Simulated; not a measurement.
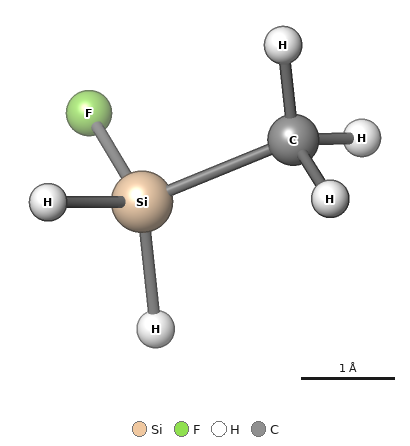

Figure 1. The input geometry (ball-and-stick view, seen at a tilt). Bond lengths as drawn: C–H 1.10 Å, C–Si 1.86 Å, F–Si 1.63 Å and H–Si 1.49 Å.

# Molecular dynamics of CH₅FSi (part 1 of 2)

System: CH₅FSi.
Method: RKS PBE0-D4/def2-SVP.

One setting was made poor on purpose. It belongs to a series of runs on one base structure; here: dynamics from the start.

**Log**
```
Engine: dft, aarch64-unknown-linux-gnu
Functional definition: PBE0
  parameter a = 0.25
  parameter kappa = 0.804
  parameter beta = 0.06672455060314922
  exchange = (1 - a)*pbe_x(kappa = kappa, mu = beta*pi^2/3) + a*exact_x
  correlation = pbe_c(beta = beta)
744 factors; integrals over basis functions are off by at most 3.9e-4 eV
mean field evaluation 1: about -11697.5476 eV, gradient 4.6e1 eV
mean field evaluation 2: about -11695.8300 eV, gradient 5.4e1 eV
mean field evaluation 4: about -11701.9251 eV, gradient 2.0e0 eV
mean field evaluation 8: about -11701.9409 eV, gradient 2.3e-2 eV
mean field -11701.94087918 eV, -430.0383954493 hartree, gradient 2.2e-5 eV, S^2 0.000000; 0 other end points of the search recorded, 0 dependent functions left out
the calculation of the forces begins
reference -11701.94090253 eV, -430.0383963076 hartree; 17, 17 occupied and 54, 54 virtual orbitals, 744 factors
md step     0: t =     0.00 fs  T =   400.0 K  F+E_penalty+E_count = -11702.03164561 eV  E_kin = 0.310224 eV  conserved = -11701.72142161 eV  (23 SCF iters)
these checks for a lower state are left out or cut short: starts, cluster_reference, orbital_swaps, neighbouring_geometries, increment
744 factors; integrals over basis functions are off by at most 4.1e-4 eV
mean field evaluation 16: about -11701.6137 eV, gradient 7.5e-2 eV
mean field -11701.62201780 eV, -430.0266775100 hartree, gradient 9.1e-6 eV, S^2 0.000000; 0 other end points of the search recorded, 0 dependent functions left out
[... from here on the field's lines of each further geometry are left out, up to the last ...]
md step     1: t =     3.00 fs  T =   280.1 K  F+E_penalty+E_count = -11701.71258783 eV  E_kin = 0.217198 eV  conserved = -11701.49538984 eV  (26 SCF iters, 5 dispersion substeps)
md step     2: t =     6.00 fs  T =   181.9 K  F+E_penalty+E_count = -11701.36237709 eV  E_kin = 0.141097 eV  conserved = -11701.22127969 eV  (26 SCF iters, 5 dispersion substeps)
md step     3: t =     9.00 fs  T =   399.5 K  F+E_penalty+E_count = -11701.65282783 eV  E_kin = 0.309867 eV  conserved = -11701.34296117 eV  (26 SCF iters, 5 dispersion substeps)
md step     4: t =    12.00 fs  T =   954.6 K  F+E_penalty+E_count = -11700.60732479 eV  E_kin = 0.740314 eV  conserved = -11699.86701030 eV  (28 SCF iters, 5 dispersion substeps)
md step     5: t =    15.00 fs  T =  4457.3 K  F+E_penalty+E_count = -11698.62690436 eV  E_kin = 3.456908 eV  conserved = -11695.16999604 eV  (28 SCF iters, 7 dispersion substeps)
md step     6: t =    18.00 fs  T =  1780.6 K  F+E_penalty+E_count = -11696.49165820 eV  E_kin = 1.380984 eV  conserved = -11695.11067454 eV  (29 SCF iters, 15 dispersion substeps)
md step     7: t =    21.00 fs  T =  1153.8 K  F+E_penalty+E_count = -11695.98054225 eV  E_kin = 0.894858 eV  conserved = -11695.08568433 eV  (31 SCF iters, 15 dispersion substeps)
md step     8: t =    24.00 fs  T =  1565.6 K  F+E_penalty+E_count = -11694.36905802 eV  E_kin = 1.214225 eV  conserved = -11693.15483259 eV  (30 SCF iters, 15 dispersion substeps)
md step     9: t =    27.00 fs  T =  5583.8 K  F+E_penalty+E_count = -11692.31140170 eV  E_kin = 4.330570 eV  conserved = -11687.98083181 eV  (33 SCF iters, 15 dispersion substeps)
md step    10: t =    30.00 fs  T =  3989.1 K  F+E_penalty+E_count = -11688.86074427 eV  E_kin = 3.093805 eV  conserved = -11685.76693953 eV  (36 SCF iters, 15 dispersion substeps)
md step    11: t =    33.00 fs  T =  9264.3 K  F+E_penalty+E_count = -11685.42082892 eV  E_kin = 7.185008 eV  conserved = -11678.23582062 eV  (47 SCF iters, 15 dispersion substeps)
md step    12: t =    36.00 fs  T =  6824.3 K  F+E_penalty+E_count = -11683.74758649 eV  E_kin = 5.292638 eV  conserved = -11678.45494879 eV  (53 SCF iters, 19 dispersion substeps)
md step    13: t =    39.00 fs  T =  8382.8 K  F+E_penalty+E_count = -11684.99200655 eV  E_kin = 6.501381 eV  conserved = -11678.49062517 eV  (33 SCF iters, 19 dispersion substeps)
md step    14: t =    42.00 fs  T =  9932.3 K  F+E_penalty+E_count = -11687.94645322 eV  E_kin = 7.703128 eV  conserved = -11680.24332511 eV  (42 SCF iters, 19 dispersion substeps)
md step    15: t =    45.00 fs  T = 713659.4 K  F+E_penalty+E_count = -11650.76407083 eV  E_kin = 553.485643 eV  conserved = -11097.27842768 eV  (42 SCF iters, 19 dispersion substeps)
md step    16: t =    48.00 fs  T = 2938773.2 K  F+E_penalty+E_count = -11679.00616707 eV  E_kin = 2279.194931 eV  conserved = -9399.81123611 eV  (141 SCF iters, 63 dispersion substeps)
md step    17: t =    51.00 fs  T = 2936329.1 K  F+E_penalty+E_count = -11677.05132651 eV  E_kin = 2277.299385 eV  conserved = -9399.75194160 eV  (149 SCF iters)
md step    18: t =    54.00 fs  T = 2935534.9 K  F+E_penalty+E_count = -11676.62036949 eV  E_kin = 2276.683390 eV  conserved = -9399.93697911 eV  (131 SCF iters)
md step    19: t =    57.00 fs  T = 2935424.9 K  F+E_penalty+E_count = -11676.55837608 eV  E_kin = 2276.598138 eV  conserved = -9399.94272184 eV  (884 SCF iters)
md step    20: t =    60.00 fs  T = 2935388.8 K  F+E_penalty+E_count = -11676.52649485 eV  E_kin = 2276.570133 eV  conserved = -9399.93884570 eV  (262 SCF iters)
md step    21: t =    63.00 fs  T = 2935364.8 K  F+E_penalty+E_count = -11676.51297828 eV  E_kin = 2276.551537 eV  conserved = -9399.94392484 eV  (171 SCF iters)
md step    22: t =    66.00 fs  T = 2935322.6 K  F+E_penalty+E_count = -11676.47414186 eV  E_kin = 2276.518775 eV  conserved = -9399.93785042 eV  (224 SCF iters)
md step    23: t =    69.00 fs  T = 2935348.1 K  F+E_penalty+E_count = -11676.50272579 eV  E_kin = 2276.538520 eV  conserved = -9399.94668896 eV  (201 SCF iters)
md step    24: t =    72.00 fs  T = 2935329.5 K  F+E_penalty+E_count = -11676.47672440 eV  E_kin = 2276.524118 eV  conserved = -9399.93509005 eV  (249 SCF iters)
md step    25: t =    75.00 fs  T = 2935405.1 K  F+E_penalty+E_count = -11676.55174470 eV  E_kin = 2276.582770 eV  conserved = -9399.95145795 eV  (265 SCF iters)
md step    26: t =    78.00 fs  T = 2935439.1 K  F+E_penalty+E_count = -11676.56260667 eV  E_kin = 2276.609151 eV  conserved = -9399.93593933 eV  (351 SCF iters)
md step    27: t =    81.00 fs  T = 2935457.6 K  F+E_penalty+E_count = -11676.58665342 eV  E_kin = 2276.623502 eV  conserved = -9399.94563463 eV  (299 SCF iters)
md step    28: t =    84.00 fs  T = 2935455.0 K  F+E_penalty+E_count = -11676.58505906 eV  E_kin = 2276.621478 eV  conserved = -9399.94606454 eV  (272 SCF iters)
md step    29: t =    87.00 fs  T = 2935442.3 K  F+E_penalty+E_count = -11676.56396468 eV  E_kin = 2276.611574 eV  conserved = -9399.93487388 eV  (239 SCF iters)
md step    30: t =    90.00 fs  T = 2935444.3 K  F+E_penalty+E_count = -11676.57421914 eV  E_kin = 2276.613177 eV  conserved = -9399.94352542 eV  (242 SCF iters)
md step    31: t =    93.00 fs  T = 2935474.9 K  F+E_penalty+E_count = -11676.59523886 eV  E_kin = 2276.636880 eV  conserved = -9399.94084204 eV  (329 SCF iters)
md step    32: t =    96.00 fs  T = 2935605.1 K  F+E_penalty+E_count = -11676.69631120 eV  E_kin = 2276.737835 eV  conserved = -9399.94095926 eV  (366 SCF iters)
md step    33: t =    99.00 fs  T = 2935796.2 K  F+E_penalty+E_count = -11676.83590111 eV  E_kin = 2276.886109 eV  conserved = -9399.93227545 eV  (248 SCF iters)
md step    34: t =   102.00 fs  T = 2936131.8 K  F+E_penalty+E_count = -11677.10831487 eV  E_kin = 2277.146340 eV  conserved = -9399.94445851 eV  (309 SCF iters)
md step    35: t =   105.00 fs  T = 2936634.7 K  F+E_penalty+E_count = -11677.47630033 eV  E_kin = 2277.536355 eV  conserved = -9399.92242915 eV  (300 SCF iters)
md step    36: t =   108.00 fs  T = 2937506.0 K  F+E_penalty+E_count = -11678.14495589 eV  E_kin = 2278.212170 eV  conserved = -9399.91526906 eV  (245 SCF iters)
md step    37: t =   111.00 fs  T = 2939046.5 K  F+E_penalty+E_count = -11679.30981800 eV  E_kin = 2279.406886 eV  conserved = -9399.88541497 eV  (234 SCF iters)
md step    38: t =   114.00 fs  T = 2941627.4 K  F+E_penalty+E_count = -11681.42566518 eV  E_kin = 2281.408512 eV  conserved = -9399.99963674 eV  (207 SCF iters)
md step    39: t =   117.00 fs  T = 2941648.7 K  F+E_penalty+E_count = -11682.05888777 eV  E_kin = 2281.425081 eV  conserved = -9400.61629019 eV  (259 SCF iters)
the calculation of the forces begins
reference -11679.82305639 eV, -429.2255804541 hartree; 17, 17 occupied and 54, 54 virtual orbitals, 730 factors
730 factors; integrals over basis functions are off by at most 8.7e-4 eV
mean field evaluation 1088: about -11679.8230 eV, gradient 4.1e-3 eV
mean field evaluation 1120: about -11679.8229 eV, gradient 5.4e-3 eV
mean field evaluation 1152: about -11679.8230 eV, gradient 1.6e-3 eV
mean field -11679.82299496 eV, -429.2255781966 hartree, gradient 2.7e-10 eV, S^2 0.000000; 5 other end points of the search recorded, 0 dependent functions left out
the calculation of the forces begins
reference -11679.82305639 eV, -429.2255804541 hartree; 17, 17 occupied and 54, 54 virtual orbitals, 730 factors
md step    40: t =   120.00 fs  T = 2938954.3 K  F+E_penalty+E_count = -11679.86034246 eV  E_kin = 2279.335376 eV  conserved = -9400.50745006 eV  (435 SCF iters)
```

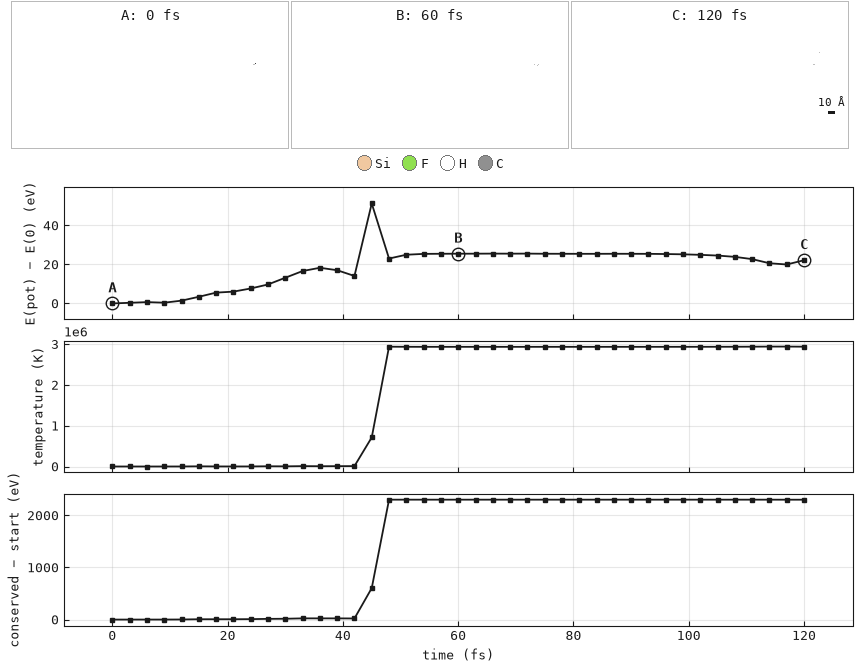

Figure 2. Frames of the molecular dynamics (ball-and-stick, seen at a tilt) above the curves, on which the letters mark them. The trajectory kept here has 41 frames over 120 fs. The temperature starts at 400 K, ranges from 182 to 2941649 K and averages 2936563 K over the second half. The potential energy ends 22.171 eV above its first value. The conserved quantity stays within 2300 eV. After an unweighted best fit of the last frame on the first, the root-mean-square displacement is 158.75 Å, and H5 has moved furthest (417.86 Å).

```
Total energy: -11679.86040389 eV, -429.2269529494 hartree
Atom 0 at     0.375586    -0.720931     0.060284 Å, force     1.658232    -0.883843     3.594708 eV/Å
Atom 1 at    -0.287897    -0.225741     1.483302 Å, force    -0.833180    -0.349681     0.234239 eV/Å
Atom 2 at     1.638195    -1.604594     0.348099 Å, force    -1.120864    -1.277094    -0.194808 eV/Å
Atom 3 at    12.459143    22.317957   -33.080983 Å, force    -0.000022    -0.000011     0.000012 eV/Å
Atom 4 at  -166.750054  -239.591015   373.245241 Å, force     0.000001     0.000003    -0.000008 eV/Å
Atom 5 at    -6.907078    20.768356     9.296643 Å, force     0.000003     0.000006    -0.000034 eV/Å
Atom 6 at     1.525758     0.054010     0.505381 Å, force     0.636545     2.457715    -2.038969 eV/Å
Atom 7 at    -0.661103    -1.661416    -0.328460 Å, force    -0.340716     0.052905    -1.595139 eV/Å
Dipole moment:     3.580731     4.727725    -8.649847 e Å
```

**Trajectory as extended XYZ (Å, eV, eV/Å), 41 frames, from step=0 to step=40**
```
8
Properties=species:S:1:pos:R:3:forces:R:3 step=0 time_fs=0.0 energy=-11702.03165 temperature=400.0
Si    0.0052    0.0086   -0.0208   -0.0016   0.0002   0.0056
F    -0.2696   -0.1793    1.5748    0.0001   0.0024  -0.0080
H     1.4798    0.1314   -0.2094   -0.0013  -0.0007   0.0004
C    -0.8819    1.5304   -0.6214    0.0005   0.0003  -0.0048
H    -1.9680    1.4446   -0.4634    0.0074   0.0003   0.0005
H    -0.5254    2.4295   -0.0955   -0.0028  -0.0044  -0.0014
H    -0.7035    1.6721   -1.6997   -0.0028   0.0004   0.0069
H    -0.4944   -1.2174   -0.7082    0.0006   0.0015   0.0007
8
Properties=species:S:1:pos:R:3:forces:R:3 step=1 time_fs=3.0 energy=-11701.71259 temperature=280.1
Si    0.0195   -0.0002   -0.0198   -2.2202   0.1590  -0.0631
F    -0.2730   -0.1796    1.5775    0.0589   0.0266  -0.0622
H     1.4303    0.1211   -0.1804    1.3352   0.1301  -0.2217
C    -0.9072    1.5581   -0.6328    3.5701  -2.0524  -1.5150
H    -1.9039    1.5159   -0.4509   -3.7001  -0.4003   0.5734
H    -0.5215    2.3487   -0.0455    0.7531   1.5613   0.3702
H    -0.7320    1.6310   -1.7408   -0.0048   0.3894   0.8328
H    -0.5196   -1.2332   -0.7000    0.2077   0.1862   0.0856
8
Properties=species:S:1:pos:R:3:forces:R:3 step=2 time_fs=6.0 energy=-11701.36238 temperature=181.9
Si    0.0270   -0.0085   -0.0190   -1.4476   0.5681  -0.0645
F    -0.2761   -0.1799    1.5798    0.1172   0.0663  -0.1818
H     1.4958    0.1220   -0.1705    0.1136   0.0301  -0.1158
C    -0.9066    1.5709   -0.6552   -2.1230  -0.3791   4.1018
H    -2.1585    1.5527   -0.3891    3.6682  -0.1364  -0.8153
H    -0.4527    2.4024    0.0364   -0.7869  -0.9347  -1.7695
H    -0.7608    1.6233   -1.7102    0.2129   0.7309  -1.1556
H    -0.5269   -1.2330   -0.6844    0.2455   0.0549   0.0008
8
Properties=species:S:1:pos:R:3:forces:R:3 step=3 time_fs=9.0 energy=-11701.65283 temperature=399.5
Si    0.0300   -0.0151   -0.0184   -0.3409   1.1546  -0.1105
F    -0.2787   -0.1798    1.5813    0.1416   0.0721  -0.2296
H     1.5712    0.1256   -0.1706   -1.0519  -0.0659  -0.0023
C    -0.9214    1.5810   -0.6479   -1.1392  -1.2465   0.2400
H    -2.0964    1.5778   -0.3977    2.5808  -0.1936  -0.5572
H    -0.4518    2.3754   -0.0343   -0.1989   0.2637  -0.6046
H    -0.7713    1.6787   -1.7791   -0.1240   0.2439   1.4257
H    -0.5130   -1.2281   -0.6687    0.1325  -0.2285  -0.1615
8
Properties=species:S:1:pos:R:3:forces:R:3 step=4 time_fs=12.0 energy=-11700.60733 temperature=954.6
Si    0.0320   -0.0181   -0.0181   -0.5085   1.3442  -0.1781
F    -0.2807   -0.1794    1.5818    0.1267   0.0602  -0.2463
H     1.5558    0.1234   -0.1708   -0.8248  -0.0267  -0.0149
C    -0.9445    1.5821   -0.6388   13.6123  -2.6478  -3.8122
H    -1.8119    1.5862   -0.4542  -13.4717  -0.2418   2.9664
H    -0.4680    2.3712   -0.1570    0.9924   1.9425   1.1412
H    -0.7925    1.7550   -1.7252   -0.0045  -0.2448   0.2904
H    -0.4877   -1.2428   -0.6669    0.0782  -0.1858  -0.1466
8
Properties=species:S:1:pos:R:3:forces:R:3 step=5 time_fs=15.0 energy=-11698.62690 temperature=4457.3
Si    0.0324   -0.0170   -0.0184   -1.8914   0.4773   0.1127
F    -0.2820   -0.1788    1.5811    0.1329   0.1067  -0.3918
H     1.4693    0.1189   -0.1723    0.7596   0.1619  -0.1221
C    -0.8691    1.5640   -0.6574   -1.7619   0.6217   5.0146
H    -2.6884    1.5738   -0.2551    4.2091  -0.0496  -0.8571
H    -0.3987    2.5344   -0.1814   -1.2207  -1.7463  -0.1944
H    -0.8141    1.8103   -1.6462   -0.2973   0.1963  -3.5732
H    -0.4557   -1.2736   -0.6778    0.0697   0.2321   0.0112
8
Properties=species:S:1:pos:R:3:forces:R:3 step=6 time_fs=18.0 energy=-11696.49166 temperature=1780.6
Si    0.0269   -0.0144   -0.0184   -1.7356  -0.2474   0.2649
F    -0.2828   -0.1776    1.5787    0.1245   0.1018  -0.3648
H     1.4483    0.1284   -0.1844    1.1094   0.2328  -0.1080
C    -0.8064    1.5505   -0.6397   -1.1161   2.4670  -3.0484
H    -3.2029    1.5572   -0.1298    2.5597  -0.0483  -0.4845
H    -0.4345    2.5471   -0.2226   -0.7677  -1.2361   0.2166
H    -0.8613    1.8825   -1.8751   -0.1314  -1.6197   3.4832
H    -0.4176   -1.2843   -0.6877   -0.0429   0.3499   0.0411
8
Properties=species:S:1:pos:R:3:forces:R:3 step=7 time_fs=21.0 energy=-11695.98054 temperature=1153.8
Si    0.0161   -0.0125   -0.0175    0.3300   0.1811   0.1737
F    -0.2830   -0.1760    1.5746    0.0877   0.0598  -0.2137
H     1.5228    0.1579   -0.2057   -0.4730   0.0005   0.1360
C    -0.7518    1.5547   -0.6440   -2.3724  -2.5632  -4.3985
H    -3.4970    1.5363   -0.0461    1.7859  -0.0442  -0.3485
H    -0.5365    2.4533   -0.2451    0.6920   3.5420   2.3437
H    -0.9198    1.8151   -1.8038    0.1740  -1.1923   2.4352
H    -0.3833   -1.2649   -0.6940   -0.2243   0.0163  -0.1281
8
Properties=species:S:1:pos:R:3:forces:R:3 step=8 time_fs=24.0 energy=-11694.36906 temperature=1565.6
Si    0.0063   -0.0101   -0.0160    1.4245   0.4806   0.1887
F    -0.2828   -0.1741    1.5695    0.0186   0.0157  -0.0122
H     1.5567    0.1875   -0.2154   -1.0444  -0.1769   0.2489
C    -0.7143    1.5405   -0.6802    2.8714   1.9133  15.4772
H    -3.6371    1.5117    0.0075    1.4333  -0.0666  -0.2970
H    -0.5789    2.6646   -0.0657   -0.3959  -3.6618  -1.8269
H    -0.9633    1.6450   -1.5226   -3.9959   1.7334 -13.5652
H    -0.3683   -1.2441   -0.7114   -0.3116  -0.2377  -0.2134
8
Properties=species:S:1:pos:R:3:forces:R:3 step=9 time_fs=27.0 energy=-11692.31140 temperature=5583.8
Si    0.0009   -0.0062   -0.0140    1.1516  -1.0878  -0.1770
F    -0.2825   -0.1721    1.5643   -0.0552  -0.1243   0.3551
H     1.5003    0.2018   -0.2035   -0.3277  -0.1234   0.1743
C    -0.6561    1.5400   -0.6044   -3.3376   2.9552  -2.7588
H    -3.6538    1.4813    0.0356    1.3189  -0.0600  -0.2398
H    -0.6554    2.5604   -0.0437   -0.1212  -1.6014  -1.3460
H    -1.3512    1.6242   -2.4104    1.5807  -0.1076   3.9457
H    -0.3801   -1.2438   -0.7472   -0.2096   0.1493   0.0466
8
Properties=species:S:1:pos:R:3:forces:R:3 step=10 time_fs=30.0 energy=-11688.86074 temperature=3989.1
Si   -0.0009   -0.0057   -0.0126   -0.3764  -1.4581  -0.4581
F    -0.2825   -0.1708    1.5608   -0.1392  -0.2940   0.6442
H     1.4157    0.2055   -0.1767    1.2105   0.0308  -0.0203
C    -0.6219    1.5610   -0.5485   -0.3708 -12.9834  -9.1215
H    -3.5569    1.4458    0.0429    1.3455  -0.0522  -0.2619
H    -0.7423    2.3182   -0.1377   -2.3984  14.4074   6.8873
H    -1.6030    1.5942   -2.9586    0.8371   0.0009   2.1403
H    -0.4100   -1.2306   -0.7790   -0.1083   0.3487   0.1900
8
Properties=species:S:1:pos:R:3:forces:R:3 step=11 time_fs=33.0 energy=-11685.42083 temperature=9264.3
Si   -0.0039   -0.0096   -0.0125    0.7127  -3.5458   1.4387
F    -0.2830   -0.1707    1.5602   -0.0800  -0.5216   0.7608
H     1.4354    0.2118   -0.1516    0.7213   0.0699  -0.0984
C    -0.5905    1.4880   -0.5586   -3.8200   7.4295  -1.5594
H    -3.3441    1.4057    0.0278    1.4260  -0.0733  -0.2844
H    -1.0360    3.3174    0.3618    0.6989  -3.2489  -1.5221
H    -1.7827    1.5642   -3.3225    0.4520  -0.0762   1.3112
H    -0.4492   -1.1874   -0.7943   -0.1108  -0.0335  -0.0465
8
Properties=species:S:1:pos:R:3:forces:R:3 step=12 time_fs=36.0 energy=-11683.74759 temperature=6824.3
Si   -0.0047   -0.0246   -0.0081    2.4882  -3.2876   1.7226
F    -0.2840   -0.1730    1.5631   -0.1276  -0.5067   0.7965
H     1.5174    0.2242   -0.1350   -0.6674  -0.3598   0.0747
C    -0.5866    1.4688   -0.5800   -4.2311   5.6004  -2.2352
H    -3.0084    1.3594   -0.0119    2.0942  -0.0601  -0.3792
H    -1.2694    4.0372    0.7303    0.2607  -1.0296  -0.4742
H    -1.9235    1.5277   -3.5734    0.2806  -0.0303   0.7855
H    -0.4980   -1.1471   -0.8137   -0.0976  -0.3263  -0.2907
8
Properties=species:S:1:pos:R:3:forces:R:3 step=13 time_fs=39.0 energy=-11684.99201 temperature=8382.8
Si    0.0022   -0.0496    0.0018    2.4351  -1.3853   0.4172
F    -0.2856   -0.1777    1.5696   -0.2773  -0.4863   0.8523
H     1.5417    0.2056   -0.1119   -0.9451  -0.6613   0.1455
C    -0.6134    1.4900   -0.6176   -5.0622   2.5633  -0.8883
H    -2.4924    1.3078   -0.0842    3.4812   0.2546  -0.7474
H    -1.4805    4.6682    1.0580    0.0847  -0.2536  -0.1528
H    -2.0400    1.4886   -3.7566    0.1795   0.0093   0.3871
H    -0.5551   -1.1348   -0.8582    0.1042  -0.0407  -0.0137
```

The PBE0-D4/def2-SVP dynamics run behind this (8 atoms in its input) needed 4.9 min of wall time on one thread of Arm Neoverse V1, with a peak memory of 0.15 GiB. Command: `dft run input.yaml --threads 1 --pin off --max-ram 2048MiB --backend cpu --events-out ev --progress --plain --runs-dir out`. The host was shared with other jobs. The program was a development build.
